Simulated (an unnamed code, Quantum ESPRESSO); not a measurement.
**CdSe (F-43m): third-order response**

Wanted: vibrational spectra of CdSe (F-43m) from linear and non-linear response.

Program: Quantum ESPRESSO 8.0 development, patched. Level of theory: DFT LDA, scalar-relativistic, plane waves, PseudoDojo norm-conserving pseudopotentials. Results are calculated unless marked as measured.

## Step 1: Set-up

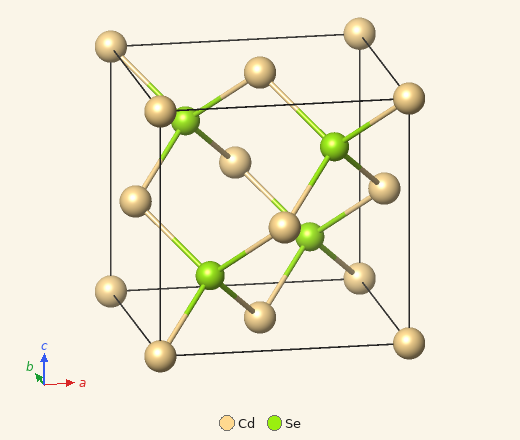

The starting structure, seen slightly off an axis (cadmium orange, selenium green). This picture shows the conventional cell, with its axes. Bonds to atoms that aren't drawn are left out. Some periodic images of atoms are drawn too.

Coordinates:

```cif
data_structure
_symmetry_space_group_name_H-M 'P 1'
_symmetry_Int_Tables_number 1
_cell_length_a 4.3420
_cell_length_b 4.3420
_cell_length_c 4.3420
_cell_angle_alpha 60.000
_cell_angle_beta 60.000
_cell_angle_gamma 60.000
_cell_volume 57.88
loop_
_atom_site_label
_atom_site_type_symbol
_atom_site_fract_x
_atom_site_fract_y
_atom_site_fract_z
_atom_site_occupancy
Cd1 Cd 0.00000 0.00000 0.00000 1
Se2 Se 0.75000 0.75000 0.75000 1
```

## Step 2: A probe with smearing

A cheap run with smearing and empty bands tells whether the crystal has a gap, which decides between fixed occupations and smearing later on.

probe.in

```
&control
   calculation = 'scf'
   prefix = 'x'
   outdir = './tmp'
   pseudo_dir = './pseudo'
   tprnfor = .true.
   tstress = .true.
   verbosity = 'high'
/
&system
   ibrav = 2
   celldm(1) = 11.60394339
   nat = 2
   ntyp = 2
   ecutwfc = 102.0
   occupations = 'smearing'
   smearing = 'gaussian'
   degauss = 0.01
/
&electrons
   conv_thr = 1.0d-07
   mixing_beta = 0.7
   electron_maxstep = 100
/
ATOMIC_SPECIES
 Cd    112.4140  Cd.upf
 Se     78.9710  Se.upf
ATOMIC_POSITIONS crystal
 Cd     0.000000000   0.000000000   0.000000000
 Se     0.750000000   0.750000000   0.750000000
K_POINTS automatic
 6 6 6 0 0 0
```

Launch:

```
> OMP_NUM_THREADS=1 mpirun -n 16 pw.x -nk 16 -in probe.in > probe.out
```

Output:

```text
[banners, grids, parts of the stress and lines that vanish by symmetry left out]
Program PWSCF v.8.0dev
     In Cd.upf r*V + 2Z of the local potential adds  1.5E-02 Ry bohr^3 between 6 and 10 bohr.
     Times the mean valence density, that enters the energy per atom
[...]
kinetic-energy cutoff     =     102.0000  Ry
     charge density cutoff     =     408.0000  Ry
     scf convergence threshold =      1.0E-07
[...]
Exchange-correlation= SLA-PW-NOGX-NOGC
                           (   1   4   0   0   0   0   0)
[...]
24 Sym. Ops. (no inversion) found
[...]
(     0          1          0      )
                  (     0          0          1      )
[...]
(  0.0000000  1.0000000  0.0000000 )
                  (  0.0000000  0.0000000  1.0000000 )
[...]
(     1          0         -1      )
[...]
(  0.0000000  1.0000000  0.0000000 )
[...]
(    -1          0          1      )
                  (    -1          0          0      )
[...]
(  0.0000000  0.0000000  1.0000000 )
                  (  0.0000000 -1.0000000  0.0000000 )
[...]
number of k points=    16  Gaussian smearing, width (Ry)=  0.0100
[...]
End of self-consistent calculation
[...]
the Fermi energy is     7.2069 ev
!    total energy              =    -593.01056092 Ry
[...]
convergence has been achieved in   7 iterations
[...]
atom    1 type  1   force =     0.00000000    0.00000000    0.00000000
     atom    2 type  2   force =     0.00000000    0.00000000    0.00000000
[...]
Total force =     0.000000     Total SCF correction =     0.000000
[...]
total   stress  (Ry/bohr**3)                   (kbar)     P=      -31.94
[...]
XML data file, charge density, pseudopotentials, collected wavefunctions

   JOB DONE.
```

Run time: 2.8 s. Hardware: 16 MPI ranks of Intel Xeon 6975P-C (Granite Rapids), shared host; 41 s of CPU time.

This step gave:

| Item | Value |
| --- | --- |
| volume per atom | 28.94 Å³ |
| pressure | -3.194 GPa |
| gap on the k-mesh | 0.2681 eV |

A gap of 0.27 eV on this mesh is too small to trust, so smearing is kept; the start stands at -3.2 GPa.

## Step 3: Relaxing the cell and atoms

The harmonic expansion starts where the forces on the atoms vanish, and stress shifts the frequencies, so cell and atoms are relaxed with tight thresholds.

relax.in

```
&control
   calculation = 'vc-relax'
   prefix = 'x'
   outdir = './tmp'
   pseudo_dir = './pseudo'
   tprnfor = .true.
   tstress = .true.
   forc_conv_thr = 2.0d-05
   etot_conv_thr = 1.0d-07
   nstep = 40
/
&system
   ibrav = 2
   celldm(1) = 11.60394339
   nat = 2
   ntyp = 2
   ecutwfc = 102.0
   occupations = 'smearing'
   smearing = 'gaussian'
   degauss = 0.002
/
&electrons
   conv_thr = 1.0d-11
   mixing_beta = 0.7
   electron_maxstep = 100
/
&ions
/
&cell
   press_conv_thr = 0.2
/
ATOMIC_SPECIES
 Cd    112.4140  Cd.upf
 Se     78.9710  Se.upf
ATOMIC_POSITIONS crystal
 Cd     0.000000000   0.000000000   0.000000000
 Se     0.750000000   0.750000000   0.750000000
K_POINTS automatic
 12 12 12 0 0 0
```

Launch:

```
> OMP_NUM_THREADS=1 mpirun -n 16 pw.x -nk 16 -in relax.in > relax.out
```

Output:

```text
[banners, grids, parts of the stress and lines that vanish by symmetry left out]
[banner, memory and clock lines left out]
Program PWSCF v.8.0dev

[...]
kinetic-energy cutoff     =     102.0000  Ry
     charge density cutoff     =     408.0000  Ry
     scf convergence threshold =      1.0E-11
[...]
energy convergence thresh.=      1.0E-07
     force convergence thresh. =      2.0E-05
     press convergence thresh. =      2.0E-01
     Exchange-correlation= SLA-PW-NOGX-NOGC
                           (   1   4   0   0   0   0   0)
[...]
24 Sym. Ops. (no inversion) found
[...]
number of k points=    72  Gaussian smearing, width (Ry)=  0.0020
[...]
End of self-consistent calculation
[...]
the Fermi energy is     7.1748 ev
!    total energy              =    -593.01099494 Ry
[...]
convergence has been achieved in   9 iterations
[...]
atom    1 type  1   force =    -0.00000000    0.00000000    0.00000000
     atom    2 type  2   force =     0.00000000    0.00000000   -0.00000000
     Total force =     0.000000     Total SCF correction =     0.000000
[...]
total   stress  (Ry/bohr**3)                   (kbar)     P=      -31.87
[...]
number of bfgs steps    =   0
[...]
CELL_PARAMETERS (alat= 11.60394339)
[...]
ATOMIC_POSITIONS (crystal)
Cd               0.0000000000        0.0000000000       -0.0000000000
Se               0.7500000000        0.7500000000        0.7500000000
[...]
New effective cutoffs (rho, wfc):  411.39  103.11
[...]
End of self-consistent calculation
[...]
the Fermi energy is     7.4409 ev
!    total energy              =    -593.01220865 Ry
[...]
convergence has been achieved in   6 iterations
[...]
atom    1 type  1   force =     0.00000000    0.00000000    0.00000000
     atom    2 type  2   force =     0.00000000    0.00000000    0.00000000
     Total force =     0.000000     Total SCF correction =     0.000000
[...]
total   stress  (Ry/bohr**3)                   (kbar)     P=      -24.58
[...]
number of bfgs steps    =   1
[...]
CELL_PARAMETERS (alat= 11.60394339)
[...]
ATOMIC_POSITIONS (crystal)
Cd               0.0000000000        0.0000000000       -0.0000000000
Se               0.7500000000        0.7500000000        0.7500000000
[...]
New effective cutoffs (rho, wfc):  418.20  104.82
[...]
End of self-consistent calculation
[...]
the Fermi energy is     7.8249 ev
!    total energy              =    -593.01339274 Ry
[...]
convergence has been achieved in   9 iterations
[...]
atom    1 type  1   force =     0.00000000    0.00000000    0.00000000
     atom    2 type  2   force =     0.00000000    0.00000000   -0.00000000
     Total force =     0.000000     Total SCF correction =     0.000000
[...]
total   stress  (Ry/bohr**3)                   (kbar)     P=      -12.44
[...]
number of bfgs steps    =   2
[...]
CELL_PARAMETERS (alat= 11.60394339)
[...]
ATOMIC_POSITIONS (crystal)
[...]
New effective cutoffs (rho, wfc):  425.10  106.55
[...]
End of self-consistent calculation
[...]
the Fermi energy is     8.2189 ev
!    total energy              =    -593.01375147 Ry
[...]
convergence has been achieved in   9 iterations
[...]
atom    1 type  1   force =    -0.00000000    0.00000000   -0.00000000
     atom    2 type  2   force =     0.00000000    0.00000000   -0.00000000
     Total force =     0.000000     Total SCF correction =     0.000000
[...]
total   stress  (Ry/bohr**3)                   (kbar)     P=        1.16
[...]
number of bfgs steps    =   3
[...]
CELL_PARAMETERS (alat= 11.60394339)
[...]
ATOMIC_POSITIONS (crystal)
[...]
New effective cutoffs (rho, wfc):  424.52  106.40
[...]
End of self-consistent calculation
[...]
the Fermi energy is     8.1762 ev
!    total energy              =    -593.01375432 Ry
[...]
convergence has been achieved in   6 iterations
[...]
atom    1 type  1   force =    -0.00000000   -0.00000000   -0.00000000
     atom    2 type  2   force =     0.00000000    0.00000000    0.00000000
     Total force =     0.000000     Total SCF correction =     0.000000
[...]
total   stress  (Ry/bohr**3)                   (kbar)     P=       -0.05
[...]
number of bfgs steps    =   4
[...]
CELL_PARAMETERS (alat= 11.60394339)
[...]
ATOMIC_POSITIONS (crystal)
[...]
New effective cutoffs (rho, wfc):  424.54  106.41
[...]
End of self-consistent calculation
[...]
the Fermi energy is     8.1779 ev
!    total energy              =    -593.01375432 Ry
[...]
convergence has been achieved in   4 iterations
[...]
atom    1 type  1   force =     0.00000000    0.00000000    0.00000000
     atom    2 type  2   force =     0.00000000    0.00000000    0.00000000
     Total force =     0.000000     Total SCF correction =     0.000000
[...]
total   stress  (Ry/bohr**3)                   (kbar)     P=        0.00
[...]
bfgs converged in   6 scf cycles and   5 bfgs steps
[...]
End of BFGS Geometry Optimization
     Final enthalpy           =    -593.0137543239 Ry
     File ./tmp/x.bfgs deleted, as requested
[...]
CELL_PARAMETERS (alat= 11.60394339)
[...]
ATOMIC_POSITIONS (crystal)
Cd               0.0000000000       -0.0000000000        0.0000000000
Se               0.7500000000        0.7500000000        0.7500000000
[...]
Final scf calculation at the relaxed structure.
[...]
kinetic-energy cutoff     =     102.0000  Ry
     charge density cutoff     =     408.0000  Ry
     scf convergence threshold =      1.0E-13
[...]
press convergence thresh. =      2.0E-01
     Exchange-correlation= SLA-PW-NOGX-NOGC
                           (   1   4   0   0   0   0   0)
[...]
24 Sym. Ops. (no inversion) found
[...]
number of k points=    72  Gaussian smearing, width (Ry)=  0.0020
[...]
End of self-consistent calculation
[...]
the Fermi energy is     8.1779 ev
!    total energy              =    -593.01371004 Ry
[...]
convergence has been achieved in  11 iterations
[...]
atom    1 type  1   force =     0.00000000   -0.00000000   -0.00000000
     atom    2 type  2   force =    -0.00000000    0.00000000    0.00000000
     Total force =     0.000000     Total SCF correction =     0.000000
[...]
total   stress  (Ry/bohr**3)                   (kbar)     P=       -0.33
[...]
XML data file, charge density, pseudopotentials, collected wavefunctions
```

The job ended after 49 s (16 MPI ranks; 13 min of CPU time).

Relaxation path:

```csv
step,energy less that of the first step (eV),largest force (eV/Å),pressure (GPa),volume (Å³)
1,0.0000,0.0000,-3.19,57.88
2,-0.0165,0.0000,-2.46,56.95
3,-0.0326,0.0000,-1.24,55.56
4,-0.0375,0.0000,0.12,54.22
5,-0.0375,0.0000,-0.01,54.33
6,-0.0375,0.0000,0.00,54.32
7,-0.0369,0.0000,-0.03,54.32
```

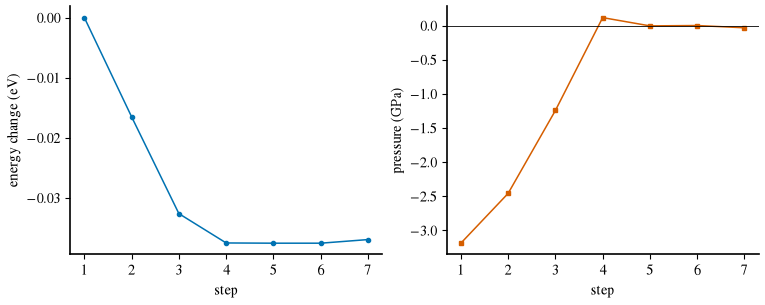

Energy and pressure along the relaxation.

```csv
"conventional cell, symmetrised",before,after,change
a (Å),6.141,6.012,-2.1 %
b (Å),6.141,6.012,-2.1 %
c (Å),6.141,6.012,-2.1 %
volume (Å³/atom),28.94,27.16,-6.2 %
```

Final coordinates:

```
CELL_PARAMETERS angstrom
-3.00598 0.00000 3.00598
0.00000 3.00598 3.00598
-3.00598 3.00598 0.00000
ATOMIC_POSITIONS crystal
Cd 0.00000 0.00000 0.00000
Se 0.75000 0.75000 0.75000
```

The last row of the table of steps is pw.x's closing run on a basis chosen anew for the final cell, so its energy can jump.

This step gave:

```yaml
volume_per_atom: 27.16 Å³
pressure: -0.033 GPa
gap_on_the_k_mesh: 0.3979 eV
```

The volume changes by -6.2 % from the cell with which this run began.

## Step 4: Self-consistent run for the response

The response is built on this ground state, so it is converged far tighter than an energy would need. Smearing stays on, as the first look found no gap above 0.3 eV.

scf.in

```
&control
   calculation = 'scf'
   prefix = 'x'
   outdir = './tmp'
   pseudo_dir = './pseudo'
   tprnfor = .true.
   tstress = .true.
/
&system
   ibrav = 2
   celldm(1) = 11.36094347
   nat = 2
   ntyp = 2
   ecutwfc = 102.0
   occupations = 'smearing'
   smearing = 'gaussian'
   degauss = 0.002
/
&electrons
   conv_thr = 1.0d-12
   mixing_beta = 0.7
   electron_maxstep = 100
/
ATOMIC_SPECIES
 Cd    112.4140  Cd.upf
 Se     78.9710  Se.upf
ATOMIC_POSITIONS crystal
 Cd     0.000000000   0.000000000   0.000000000
 Se     0.750000000   0.750000000   0.750000000
K_POINTS automatic
 12 12 12 0 0 0
```

Launch:

```
> OMP_NUM_THREADS=1 mpirun -n 16 pw.x -nk 16 -in scf.in > scf.out
```

Output:

```text
[banners, grids, parts of the stress and lines that vanish by symmetry left out]
[banner, memory and clock lines left out]
Program PWSCF v.8.0dev

[...]
kinetic-energy cutoff     =     102.0000  Ry
     charge density cutoff     =     408.0000  Ry
     scf convergence threshold =      1.0E-12
[...]
Exchange-correlation= SLA-PW-NOGX-NOGC
                           (   1   4   0   0   0   0   0)
[...]
24 Sym. Ops. (no inversion) found
[...]
number of k points=    72  Gaussian smearing, width (Ry)=  0.0020
[...]
End of self-consistent calculation
[...]
the Fermi energy is     8.1779 ev
!    total energy              =    -593.01371004 Ry
[...]
convergence has been achieved in  10 iterations
[...]
atom    1 type  1   force =     0.00000000    0.00000000   -0.00000000
     atom    2 type  2   force =     0.00000000    0.00000000    0.00000000
     Total force =     0.000000     Total SCF correction =     0.000000
[...]
total   stress  (Ry/bohr**3)                   (kbar)     P=       -0.33
[...]
XML data file, charge density, pseudopotentials, collected wavefunctions
```

Wall time 9.8 s (16 MPI ranks).

The cell stands at -0.033 GPa, close enough for phonons.

## Step 5: Ground state

The smeared run left no partial occupations, so the cell has a gap; with fixed occupations the field response becomes possible.

Edit scf.in of step 4 so:

```diff
@@ -14,5 +14,4 @@
    ecutwfc = 102.0
-   occupations = 'smearing'
-   smearing = 'gaussian'
-   degauss = 0.002
+   occupations = 'fixed'
+   nbnd = 20
 /
```

Output:

```text
[banners, grids, parts of the stress and lines that vanish by symmetry left out]
[banner, memory and clock lines left out]
Program PWSCF v.8.0dev

[...]
kinetic-energy cutoff     =     102.0000  Ry
     charge density cutoff     =     408.0000  Ry
     scf convergence threshold =      1.0E-12
[...]
Exchange-correlation= SLA-PW-NOGX-NOGC
                           (   1   4   0   0   0   0   0)
[...]
24 Sym. Ops. (no inversion) found
[...]
number of k points=    72
[...]
End of self-consistent calculation
[...]
highest occupied, lowest unoccupied level (ev):     7.9817    8.3796
!    total energy              =    -593.01371004 Ry
[...]
convergence has been achieved in  11 iterations
[...]
atom    1 type  1   force =     0.00000000    0.00000000    0.00000000
     atom    2 type  2   force =     0.00000000    0.00000000    0.00000000
     Total force =     0.000000     Total SCF correction =     0.000000
[...]
total   stress  (Ry/bohr**3)                   (kbar)     P=       -0.33
[...]
XML data file, charge density, pseudopotentials, collected wavefunctions
```

It took 9.8 s on 16 MPI ranks; 2.5 min of CPU time.

[end of part 1 of 3]

[Host names and launcher messages were left out of these logs when they were recorded.]

[Logs are printed without paths, hosts, clocks, repeated set-up lines and the standing remarks that a program may print on its own settings, such as how far it seeks lower states.]

[Hosts, paths, dates, database ids (printed as entryN), source tags and the programs' standing remarks are cut or masked in the printed files.]
